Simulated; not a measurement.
# What KCaF3 (model cell, started as cubic perovskite with Ca in the octahedra) distorts into

Aim: this structure of KCaF3 (model cell, started as cubic perovskite with Ca in the octahedra) is to be tested for unstable modes, and one is followed downhill.

Main program and level: unnamed code; DFT LDA, scalar-relativistic, plane waves, PAW.

The structure was built from a prototype and need not be the compound's stable phase.

### 1. Starting point

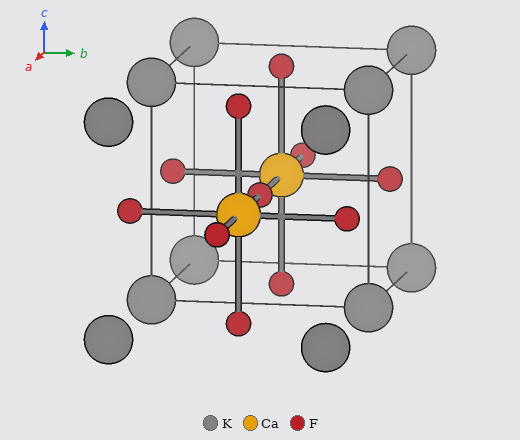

The cell as given, slightly off an axis (potassium grey, calcium orange, fluorine red). 2×1×1 cells are drawn. Some periodic images of atoms are drawn too.

### 2. The dispersion

The cell comes from relaxations at this level that are not shown. Stability and thermal properties need the whole zone. Linear response on a 4×4×4 q mesh gives force constants as far as a supercell of that size would, and the tensors from the zone-centre run are typed in so that the long-range dipole term is interpolated apart.

Contents of input.yaml:

```yaml
crystal:
  lattice:
    - [4.3207109843, 0.0, 0.0]
    - [0.0, 4.3207109843, 0.0]
    - [0.0, 0.0, 4.3207109843]
  atoms:
    - { symbol: K, position: [0.0, 0.0, 0.0] }
    - { symbol: Ca, position: [0.5, 0.5, 0.5] }
    - { symbol: F, position: [0.5, 0.5, 0.0] }
    - { symbol: F, position: [0.5, 0.0, 0.5] }
    - { symbol: F, position: [0.0, 0.5, 0.5] }
kpoints:
  mp_grid: { grid: [8, 8, 8] }
hamiltonian:
  xc: lda
scf:
  occupations: { method: fixed }
output:
  eigenvalues: true
phonons:
  method: dfpt
  qmesh: [4, 4, 4]
  temperatures: { t_max: 1000, t_step: 50 }
  qpath:
    path:
      - [[0.0, 0.0, 0.0], [0.0, 0.5, 0.0], [0.5, 0.5, 0.0], [0.0, 0.0, 0.0], [0.5, 0.5, 0.5], [0.0, 0.5, 0.0]]
      - [[0.5, 0.5, 0.5], [0.5, 0.5, 0.0]]
    npoints: 10
  non_analytic_term:
    high_frequency_dielectric_tensor: [[2.1384, 0.0, 0.0], [0.0, 2.1384, 0.0], [0.0, 0.0, 2.1384]]
    born_effective_charges:
      - { species: K, tensor: [[1.1867, 0.0, 0.0], [0.0, 1.1867, 0.0], [0.0, 0.0, 1.1867]] }
      - { species: Ca, tensor: [[2.343, 0.0, 0.0], [0.0, 2.343, 0.0], [0.0, 0.0, 2.343]] }
      - { species: F, tensor: [[-0.9112, 0.0, 0.0], [0.0, -0.9112, 0.0], [0.0, 0.0, -1.7073]] }
      - { species: F, tensor: [[-0.9112, 0.0, 0.0], [0.0, -1.7073, 0.0], [0.0, 0.0, -0.9112]] }
      - { species: F, tensor: [[-1.7073, 0.0, 0.0], [0.0, -0.9112, 0.0], [0.0, 0.0, -0.9112]] }
    source: "zone-centre run at this cell"
```

On the command line:

```console
dft run input.yaml --threads 4 --pin off --max-ram 14336MiB --backend cpu --events-out ev --progress --plain --runs-dir out
```

Numbers of over 12 decimals in the logs are rounded to 6 here.

What it wrote:

```text
Engine: dft, aarch64-unknown-linux-gnu
Pseudopotentials: kind: paw
Pseudopotential: K, paw, valence charge 9, recommended cutoff 420 eV (normal), K.paw
Pseudopotential: Ca, paw, valence charge 10, recommended cutoff 420 eV (normal), Ca.paw
Pseudopotential: F, paw, valence charge 7, recommended cutoff 420 eV (normal), F.paw
Functional definition: SPW92
  exchange = slater_x
  correlation = pw_c
Crystal: 5 atoms, lattice volume = 80.661 Å³
Basis set: ecut = 420 eV, 1575 PW (Γ), exchange–correlation on 60×60×60 points (8 copies of the dense FFT grid, shifted against one another)
Bands: 25, of which v1, the nominal top of the filled ones, is band 20 counted from 1 (19 counted from 0)
Symmetry: 48 space group operations
k-points: 35 of 512
Non-local potential: K, projectors of the file, l = 0: 3, l = 1: 2, l = 2: 2
Non-local potential: Ca, projectors of the file, l = 0: 3, l = 1: 2, l = 2: 2
Non-local potential: F, projectors of the file, l = 0: 2, l = 1: 2, l = 2: 1
PAW form: soft (Blöchl's): semilocal exchange-correlation on the pseudo side does not see the compensation charge
PAW frozen core: K, regenerated for the run's functional, and the local potential with it (the file was generated under x = pbe(κ = 0.804, μ = 0.219515), c = pbe(β = 0.066725))
PAW frozen core: Ca, regenerated for the run's functional, and the local potential with it (the file was generated under x = pbe(κ = 0.804, μ = 0.219515), c = pbe(β = 0.066725))
PAW frozen core: F, regenerated for the run's functional, and the local potential with it (the file was generated under x = pbe(κ = 0.804, μ = 0.219515), c = pbe(β = 0.066725))
PAW one-centre angular grid: K, 110 points (default); XC on 64 Gauss nodes
PAW one-centre angular grid: Ca, 110 points (default); XC on 64 Gauss nodes
PAW one-centre angular grid: F, 110 points (default); XC on 64 Gauss nodes
Initial density: superposition of atomic densities (neutral atoms: chi_scale 0, normalization atom), corrected by the library's trained network
Initial wavefunctions: pseudopotential atomic-orbital guess
Functional: x = slater, c = lda
SCF iter   1: F=—  HF=-5659.179344 eV  |F-HF|=—  |Δ(HF+E_count)|=         —  Δρ=1.76e-2  dr2=1.82e-1  ethr=1.77e-3  ⟨swp⟩=4.9  Hψ=3515  notcnv=0  defer=71
preconditioner: auto → Resta (q_TF=auto, 2.427 Å⁻¹)  ε∞=3.0  [insulator: Δε(μ)=6.017 eV  Ē_g=18.187 eV  n_scr=18 (ndim 8)  ℏωp=25.5 eV  f_vac=0.081  ε∞_Penn≈3.0]
SCF iter   2: F=—  HF=-5659.130656 eV  |F-HF|=—  |Δ(HF+E_count)|=   4.87e-2  Δρ=5.79e-3  dr2=9.38e-3  ethr=4.55e-4  ⟨swp⟩=2.1  Hψ=1670  notcnv=0  defer=80
SCF iter   3: F=—  HF=-5659.127930 eV  |F-HF|=—  |Δ(HF+E_count)|=   2.73e-3  Δρ=2.15e-3  dr2=2.10e-3  ethr=2.35e-5  ⟨swp⟩=2.1  Hψ=1338  notcnv=0  defer=97
SCF iter   4: F=—  HF=-5659.127330 eV  |F-HF|=—  |Δ(HF+E_count)|=   5.99e-4  Δρ=3.80e-4  dr2=8.17e-5  ethr=5.26e-6  ⟨swp⟩=3.1  Hψ=1526  notcnv=0  defer=99
SCF iter   5: F=—  HF=-5659.127320 eV  |F-HF|=—  |Δ(HF+E_count)|=   1.06e-5  Δρ=4.12e-5  dr2=1.34e-6  ethr=2.04e-7  ⟨swp⟩=2.0  Hψ=1518  notcnv=0  defer=80
SCF iter   6: F=—  HF=-5659.127319 eV  |F-HF|=—  |Δ(HF+E_count)|=   8.58e-7  Δρ=4.61e-6  dr2=2.55e-8  ethr=3.35e-9  ⟨swp⟩=2.2  Hψ=1398  notcnv=0  defer=48
SCF iter   7: F=—  HF=-5659.127319 eV  |F-HF|=—  |Δ(HF+E_count)|=   2.07e-9  Δρ=1.01e-6  dr2=1.51e-9  ethr=6.37e-11  ⟨swp⟩=2.9  Hψ=1608  notcnv=0  defer=48
SCF iter   8: F=—  HF=-5659.127319 eV  |F-HF|=—  |Δ(HF+E_count)|=  1.82e-10  Δρ=3.25e-7  dr2=5.63e-11  ethr=3.77e-12  ⟨swp⟩=2.0  Hψ=1242  notcnv=0  defer=48
SCF iter   9: F=-5659.127319 eV  HF=-5659.127319 eV  |F-HF|=0.00e0  |Δ(HF+E_count)|=  3.64e-12  Δρ=3.32e-8  dr2=6.85e-13  ethr=1.00e-12  ⟨swp⟩=11.6  Hψ=5821  notcnv=0
SCF 1 converged in 9 iterations: F = -5659.127319 eV  dr2 = 6.85e-13
  greatest PAW one-centre occupation: 0.996 electrons in one spin orbital (limit 2), on the Ca atom at site 1 (counted from 0), in its partial waves of l = 0
NSCF: frozen V_eff on 35 k-points
NSCF: frozen V_eff on 125 k-points
DFPT response loops at q = (0, 0, 0) (fractional): preconditioner auto → none (the input reference at scf.mixing.eps_inf says where Resta's filter doesn't serve); β = 0.50; Broyden in place of MSR1
NSCF: frozen V_eff on 400 k-points
DFPT response loops at q = (0, 0, 0.25) (fractional): mixed as the last ones told, above
NSCF: frozen V_eff on 250 k-points
DFPT response loops at q = (0, 0, -0.5) (fractional): preconditioner auto → Resta (q_TF=auto, 2.427 Å⁻¹)  ε∞=3.1 (no band partly filled); β = 1.00, the filter's whole step (`scf.mixing.beta` (0.50) is not read by the response loops at its default; to damp them type it under 1.00, their step now; it binds the ground state too); Broyden in place of MSR1
NSCF: frozen V_eff on 640 k-points
DFPT response loops at q = (0, 0.25, 0.25) (fractional): preconditioner auto → none (the input reference at scf.mixing.eps_inf says where Resta's filter doesn't serve); β = 0.50; Broyden in place of MSR1
NSCF: frozen V_eff on 400 k-points
DFPT response loops at q = (0, 0.25, -0.5) (fractional): mixed as the last ones told, above
NSCF: frozen V_eff on 250 k-points
DFPT response loops at q = (0, -0.5, -0.5) (fractional): mixed as the last ones told, above
NSCF: frozen V_eff on 1024 k-points
DFPT response loops at q = (0.25, 0.25, 0.25) (fractional): mixed as the last ones told, above
NSCF: frozen V_eff on 640 k-points
DFPT response loops at q = (0.25, 0.25, -0.5) (fractional): mixed as the last ones told, above
NSCF: frozen V_eff on 400 k-points
DFPT response loops at q = (0.25, -0.5, -0.5) (fractional): mixed as the last ones told, above
NSCF: frozen V_eff on 250 k-points
DFPT response loops at q = (-0.5, -0.5, -0.5) (fractional): mixed as the last ones told, above
SCF converged after 9 iterations
Free energy (F): -5659.127319 eV
Harris-Foulkes:  -5659.127319 eV  (|F-HF|=0.00e0)
Internal energy: -5659.127319 eV  (E = F + TS)
E sigma→0 (E₀):  -5659.127319 eV
Fermi energy:    1.544479 eV
--- Per-component energies (eV) ---
  E_band       = -338.338126
  E_kinetic    = 1151.599570
  E_local      = -3106.111503  (includes V_loc(G=0)·N_el)
  E_nonlocal   = 309.725861
  E_hartree    = 1122.011109
  E_xc         = -504.815399
  E_vxc        = -639.907548  (∫ρ·V_xc dr)
  E_paw        = -2121.684986  (= ΣΔE_a)
  E_vpaw       = -297.672764  (= ΣTr[D̂ρ^β])
  E_aug_tail   = 0.006043  (compensation charges beyond the density's cutoff)
  E_ewald      = -2510.738434
  E_core_change = 0.880421  (= ΣΔE_core)
  E_smearing   = -0.000000  (= −TS)
  E_closure    = -0.000000  (closes the sum)
  Σ components = -5659.127319   (vs F -5659.127319, Δ=0.00e0)
--- Band table (eV; the first three rows and the last of 35) ---
  k-point 0: bands = [... 16 lower, 1.0821, 1.4414, 1.4414, 1.4414, 7.8552, 10.5977, 10.5977, 10.5977, ... 1 higher]
  k-point 1: bands = [... 16 lower, 1.0569, 1.2526, 1.4280, 1.4280, 8.0789, 10.6541, 10.7237, 10.7237, ... 1 higher]
  k-point 2: bands = [... 16 lower, 0.9689, 0.9977, 1.4003, 1.4003, 8.6751, 10.8053, 11.0047, 11.0535, ... 1 higher]
  k-point 34: bands = [... 16 lower, 0.0520, 1.5445, 1.5445, 1.5445, 11.4399, 11.4399, 11.4399, 12.1453, ... 1 higher]
--- Phonons (Γ-DFPT): 4 representative perturbations + reference (Σ response iterations 12) ---
  ASR residual: 1.290e-5 → 0.000e0 eV/Å²; symmetrization residual: 3.597e-6 eV/Å²
  ASR residual per site (eV/Å²): 1.11e-5 1.29e-5 6.21e-6 6.21e-6 6.21e-6
  Γ frequencies (cm⁻¹): -65.61 -65.61 -65.61 -14.95 -14.95 -14.95 0.00 0.00 0.00 173.75 173.75 173.75 471.51 471.51 471.51
--- Phonons (arbitrary-q DFPT): 10 irreducible q on the 4×4×4 mesh ---
  q = [0.0000, 0.0000, 0.0000] (star 1, of the zone-centre solve; hermiticity 6.27e-7, symmetrization 5.91e-13): -65.61 -65.61 -65.61 -14.95 -14.95 -14.95 -0.00 -0.00 0.00 173.75 173.75 173.75 471.51 471.51 471.51
  q = [0.0000, 0.0000, 0.2500] (star 6, 9 solved perturbations in 1560 linear systems a pass and spin channel, the states on 200 of 512 k-point pairs; hermiticity 7.35e-7, symmetrization 1.26e-13): -59.33 -59.33 -18.70 -18.70 36.36 64.12 64.12 92.84 139.47 163.41 163.41 274.80 471.33 471.33 532.46
  q = [0.0000, 0.0000, -0.5000] (star 3, 9 solved perturbations in 975 linear systems a pass and spin channel, the states on 125 of 512 k-point pairs; hermiticity 4.32e-7, symmetrization 1.98e-13): -50.14 -50.14 -28.18 -28.18 53.21 102.21 102.21 112.69 145.22 145.22 148.80 366.33 471.15 471.15 487.63
  q = [0.0000, 0.2500, 0.2500] (star 12, 9 solved perturbations in 2460 linear systems a pass and spin channel, the states on 320 of 512 k-point pairs; hermiticity 6.12e-7, symmetrization 2.90e-14): -78.21 -59.83 -49.86 25.13 58.35 59.42 99.89 112.70 154.10 154.26 251.52 271.00 457.18 471.15 536.12
  q = [0.0000, 0.2500, -0.5000] (star 12, 15 solved perturbations on 200 of 512 k-point pairs; hermiticity 4.30e-7, symmetrization 1.06e-14): -88.43 -55.42 -45.47 -33.26 49.84 94.93 114.27 122.27 138.00 176.94 249.26 353.13 444.48 470.97 513.91
  q = [0.0000, -0.5000, -0.5000] (star 3, 9 solved perturbations in 975 linear systems a pass and spin channel, the states on 125 of 512 k-point pairs; hermiticity 4.87e-7, symmetrization 4.11e-14): -111.33 -71.15 -71.15 30.04 83.53 83.53 125.60 129.42 129.42 197.73 340.02 340.02 428.07 470.79 507.92
  q = [0.2500, 0.2500, 0.2500] (star 8, 4 solved perturbations in 1376 linear systems a pass and spin channel, the states on 512 of 512 k-point pairs; hermiticity 3.91e-7, symmetrization 6.67e-14): -79.54 -72.15 -72.15 -30.73 -30.73 57.89 141.40 141.40 160.77 244.20 244.20 267.64 456.92 456.92 541.06
  q = [0.2500, 0.2500, -0.5000] (star 12, 9 solved perturbations in 2460 linear systems a pass and spin channel, the states on 320 of 512 k-point pairs; hermiticity 3.61e-7, symmetrization 1.19e-13): -92.07 -83.05 -66.46 -47.40 -35.25 42.78 148.70 165.46 180.34 234.80 249.11 343.32 440.07 456.66 528.04
  q = [0.2500, -0.5000, -0.5000] (star 6, 9 solved perturbations in 1560 linear systems a pass and spin channel, the states on 200 of 512 k-point pairs; hermiticity 3.12e-7, symmetrization 2.82e-13): -111.98 -88.01 -88.01 -39.69 -39.69 -25.89 172.37 172.37 195.54 233.63 333.24 333.24 427.93 449.16 524.22
  q = [-0.5000, -0.5000, -0.5000] (star 1, 4 solved perturbations in 350 linear systems a pass and spin channel, the states on 125 of 512 k-point pairs; hermiticity 1.03e-7, symmetrization 1.68e-13): -112.62 -112.62 -112.62 -49.13 -49.13 -49.13 193.81 193.81 193.81 325.95 325.95 325.95 427.79 427.79 523.08
  sum rule: each row above includes the acoustic sum rule's correction from the zone centre's row sums; it moved no ω² by more than (0.30 cm⁻¹)²
  mesh force constants: q→R imaginary residual 7.55e-19; ASR residual 1.290e-5 → 0.000e0 eV/Å²; symmetrization residual 1.066e-14 eV/Å²
  interpolated dispersion: 63 rows × 15 modes
  density of states and harmonic sums: on the 16×16×16 q-mesh, interpolated from the force constants of a 4×4×4 supercell (with the dipole–dipole term of supplied tensors)
  largest difference from the sums on the solved wave vectors: F 9.69e-2 eV, S 1.21e-4 and C_V 2.38e-5 eV/K
  zero-point energy: 0.167737 eV/cell   skipped modes (ω ≤ 0): 686, of them read as no rigid motion or as one in doubt: 683 (4.098e0 modes/cell left out, lowest -112.62 cm⁻¹)   left out of the sums: 2.73e-1 of the cell's modes: C_V's classical limit lies that fraction below 3 k_B per atom; for a crystal, a wire or a layer, F and S can be off by more, and a phonons.interpolated_qmesh denser along its periods is the remedy for the sampling
```

Run time: 12 min. Hardware: 4 threads of Arm Neoverse V1, shared host; peak memory 2.4 GiB; 46 min of CPU time.

This step gave:

- gap on the k-mesh: 6.311 eV
- volume per atom: 16.13 Å³
- sum-rule residual before enforcement: 1.29e-5 eV/Å²
- lowest frequency on the path: -112.6 cm⁻¹
- point group: m-3m
- highest frequency on the path or at a solved wavevector: 555.6 cm⁻¹
- highest optical mode at the zone centre (no LO-TO term): 471.5 cm⁻¹
- lowest optical zone-centre mode: -65.61 cm⁻¹
- lowest mode on the q mesh (acoustic modes at Γ apart): -112.6 cm⁻¹

Frequencies (cm⁻¹) solved at each irreducible wavevector; negative means imaginary. Frequencies by wavevector, by row:

| q in reciprocal lattice units | star | mode 1 | mode 2 | mode 3 | mode 4 | mode 13 | mode 14 | mode 15 |
| --- | --- | --- | --- | --- | --- | --- | --- | --- |
| 0 0 0 | 1 | -65.6 | -65.6 | -65.6 | -14.9 | 471.5 | 471.5 | 471.5 |
| 0 0 0.25 | 6 | -59.3 | -59.3 | -18.7 | -18.7 | 471.3 | 471.3 | 532.5 |
| 0 0 -0.5 | 3 | -50.1 | -50.1 | -28.2 | -28.2 | 471.1 | 471.1 | 487.6 |
| 0 0.25 0.25 | 12 | -78.2 | -59.8 | -49.9 | 25.1 | 457.2 | 471.1 | 536.1 |
| 0 0.25 -0.5 | 12 | -88.4 | -55.4 | -45.5 | -33.3 | 444.5 | 471 | 513.9 |
| 0 -0.5 -0.5 | 3 | -111.3 | -71.2 | -71.2 | 30 | 428.1 | 470.8 | 507.9 |
| 0.25 0.25 0.25 | 8 | -79.5 | -72.2 | -72.2 | -30.7 | 456.9 | 456.9 | 541.1 |
| 0.25 0.25 -0.5 | 12 | -92.1 | -83 | -66.5 | -47.4 | 440.1 | 456.7 | 528 |
| 0.25 -0.5 -0.5 | 6 | -112 | -88 | -88 | -39.7 | 427.9 | 449.2 | 524.2 |
| -0.5 -0.5 -0.5 | 1 | -112.6 | -112.6 | -112.6 | -49.1 | 427.8 | 427.8 | 523.1 |

Interpolated from a 4×4×4 q mesh, with the LO-TO term (at Γ the limit along the path; where Γ stands inside the path, tables give the limit on arrival). Phonon branches along the path, in cm⁻¹:

| point | branch 1 | branch 2 | branch 3 | branch 4 | branch 12 | branch 13 | branch 14 | branch 15 |
| --- | --- | --- | --- | --- | --- | --- | --- | --- |
| Γ | -66 | -66 | -15 | -15 | 212 | 472 | 472 | 556 |
| X | -50 | -50 | -28 | -28 | 366 | 471 | 471 | 488 |
| M | -111 | -71 | -71 | 30 | 340 | 428 | 471 | 508 |
| Γ | -66 | -66 | -15 | -15 | 212 | 472 | 472 | 556 |
| R | -113 | -113 | -113 | -49 | 326 | 428 | 428 | 523 |
| X | -50 | -50 | -28 | -28 | 366 | 471 | 471 | 488 |
| jump to R | -113 | -113 | -113 | -49 | 326 | 428 | 428 | 523 |
| M | -111 | -71 | -71 | 30 | 340 | 428 | 471 | 508 |

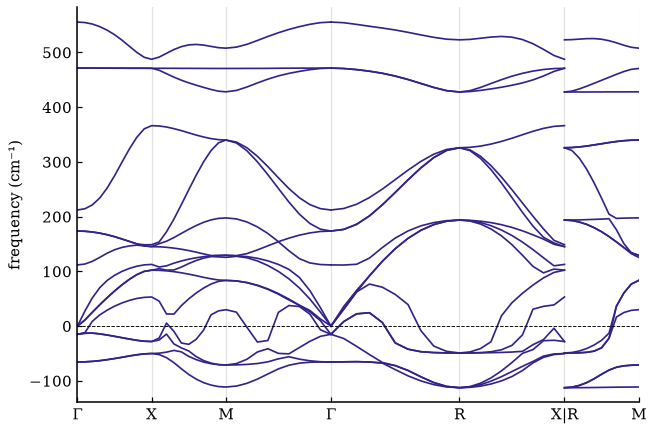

Phonon branches along the path.

Symmetry leaves 10 wavevectors to solve. The lowest mode among them, the acoustic zeros apart, lies at q = (-0.5, -0.5, -0.5) and is imaginary, 112.6i cm⁻¹, so the energy falls along it.

### 3. The mode frozen in, largest atomic shift 0 Å

The mode followed lies at q = (0, -0.5, -0.5) with frequency 111.3i cm⁻¹, one of the unstable modes though not the softest. At small amplitude the distorted cell has space group no. 127 by a symmetry search on the positions. The undistorted cell that holds it gives the zero of energy on the same k mesh.

System of this step: KCaF3 (model cell, started as cubic perovskite with Ca in the octahedra). The structure is cubic, space group Pm-3m (No. 221). Conventional cell: a = 4.321 Å, b = 4.321 Å, c = 4.321 Å, α = 90.00°, β = 90.00°, γ = 90.00°. Nearest to K lie 12 F at 3.06 Å. Nearest to Ca lie 6 F at 2.16 Å. Nearest to F lie 2 Ca at 2.16 Å and 4 K at 3.06 Å. Nearest to F lie 2 Ca at 2.16 Å and 4 K at 3.06 Å. Farther neighbours and most contacts between anions are not listed.

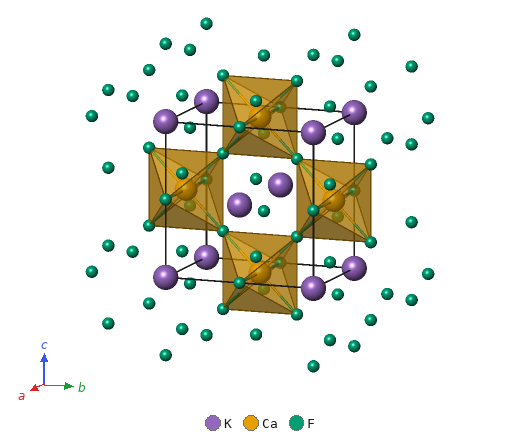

The cell of this step (potassium purple, calcium orange, fluorine teal). Some periodic images of atoms are drawn too.

Contents of input.yaml:

```yaml
crystal:
  lattice:
    - [-4.3207109843, 0.0, 0.0]
    - [0.0, -4.3207109843, -4.3207109843]
    - [0.0, -4.3207109843, 4.3207109843]
  atoms:
    - { symbol: K, position: [0.0, 0.0, 0.0] }
    - { symbol: K, position: [0.0, 0.5, 0.5] }
    - { symbol: Ca, position: [0.5, 0.0, 0.5] }
    - { symbol: Ca, position: [0.5, 0.5, 0.0] }
    - { symbol: F, position: [0.5, 0.75, 0.75] }
    - { symbol: F, position: [0.5, 0.25, 0.25] }
    - { symbol: F, position: [0.5, 0.75, 0.25] }
    - { symbol: F, position: [0.5, 0.25, 0.75] }
    - { symbol: F, position: [1.0, 0.0, 0.5] }
    - { symbol: F, position: [1.0, 0.5, 0.0] }
kpoints:
  mp_grid: { grid: [6, 4, 4] }
hamiltonian:
  xc: lda
scf:
  occupations: { method: gaussian, width: 0.02 }
output:
  forces: true
  stress: true
  eigenvalues: true
```

What it wrote:

```text
[...]
Crystal: 10 atoms, lattice volume = 161.323 Å³
Basis set: ecut = 420 eV, 3171 PW (Γ)
Bands: 50, of which v1, the nominal top of the filled ones, is band 40 counted from 1 (39 counted from 0)
Symmetry: 32 space group operations
[...]
k-points: 24 of 96
[...]
k-point 0: bands = [... 36 lower, 1.4415, 1.4415, 1.4415, 1.5312, 7.8553, 10.5978, 10.5978, 10.5978, ... 5 higher]
  k-point 1: bands = [... 36 lower, 1.2485, 1.2972, 1.4126, 1.4474, 8.2913, 10.5959, 10.7138, 10.8375, ... 5 higher]
  k-point 2: bands = [... 36 lower, 1.2723, 1.2723, 1.3362, 1.3362, 9.3663, 9.3663, 10.9867, 10.9867, ... 5 higher]
  k-point 23: bands = [... 36 lower, 1.2074, 1.2074, 1.5312, 1.5312, 11.1046, 11.1046, 11.3493, 11.3493, ... 5 higher]
[key lines of the parts left out:]
SCF converged after 7 iterations
Free energy (F): -11318.254749 eV
Fermi energy:    4.699944 eV
P = ⅓ Tr σ = -0.0059 GPa (-0.059 kbar)
```

The job ended after 3.4 s (4 threads; peak memory 0.53 GiB).

Numbers from this step:

| Quantity | Value |
| --- | --- |
| pressure | -0.005892 GPa |
| energy from the undistorted cell | 0 meV/atom |

At this level the gap is 6.31 eV on the k-mesh of the self-consistent run, which can miss the band edges.

### 4. The mode frozen in, largest atomic shift 0.6 Å

The atoms are moved along the unstable eigenvector, the largest shift by 0.6 Å, with the cell fixed.

input.yaml, as its differences from that of step 3:

```diff
@@ -10,6 +10,6 @@
     - { symbol: Ca, position: [0.5, 0.5, 0.0] }
-    - { symbol: F, position: [0.5, 0.75, 0.75] }
-    - { symbol: F, position: [0.5, 0.25, 0.25] }
-    - { symbol: F, position: [0.5, 0.75, 0.25] }
-    - { symbol: F, position: [0.5, 0.25, 0.75] }
+    - { symbol: F, position: [0.5, 0.8194330172, 0.8194330172] }
+    - { symbol: F, position: [0.5, 0.1805669828, 0.1805669828] }
+    - { symbol: F, position: [0.5, 0.6805669828, 0.3194330172] }
+    - { symbol: F, position: [0.5, 0.3194330172, 0.6805669828] }
     - { symbol: F, position: [1.0, 0.0, 0.5] }
```

What it wrote:

```text
[...]
Crystal: 10 atoms, lattice volume = 161.323 Å³
Basis set: ecut = 420 eV, 3171 PW (Γ)
Bands: 50, of which v1, the nominal top of the filled ones, is band 40 counted from 1 (39 counted from 0)
Symmetry: 16 space group operations
[...]
k-points: 24 of 96
[...]
k-point 0: bands = [... 36 lower, 1.1907, 1.3225, 1.4542, 1.4542, 7.9057, 10.1910, 10.1910, 10.3221, ... 5 higher]
  k-point 1: bands = [... 36 lower, 1.1745, 1.2858, 1.3453, 1.4212, 8.3524, 10.3292, 10.3714, 10.3805, ... 5 higher]
  k-point 2: bands = [... 36 lower, 1.1904, 1.1904, 1.4019, 1.4019, 9.4378, 9.4378, 10.5887, 10.5887, ... 5 higher]
  k-point 23: bands = [... 36 lower, 1.0762, 1.0762, 1.3560, 1.3560, 10.5668, 10.5668, 10.6630, 10.6630, ... 5 higher]
[key lines of the parts left out:]
SCF converged after 7 iterations
Free energy (F): -11318.489339 eV
Fermi energy:    4.679994 eV
P = ⅓ Tr σ = -2.1050 GPa (-21.050 kbar)
```

Wall time 3.2 s (4 threads); peak memory 0.53 GiB.

Numbers from this step:

* pressure: -2.105 GPa
* gap on the k-mesh: 6.452 eV
* energy from the undistorted cell: -23.46 meV/atom

The energy, extrapolated to zero smearing, is -23.46 meV/atom against the undistorted cell.

The run ends at a pressure of -2.11 GPa, with forces up to 0.098 eV/Å.

[end of part 1 of 3]

[Logs are printed without paths, hosts, clocks, repeated set-up lines and the standing remarks that a program may print on its own settings, such as how far it seeks lower states.]

[Hosts, paths, dates, database ids (printed as entryN), source tags and the programs' standing remarks are cut or masked in the printed files.]
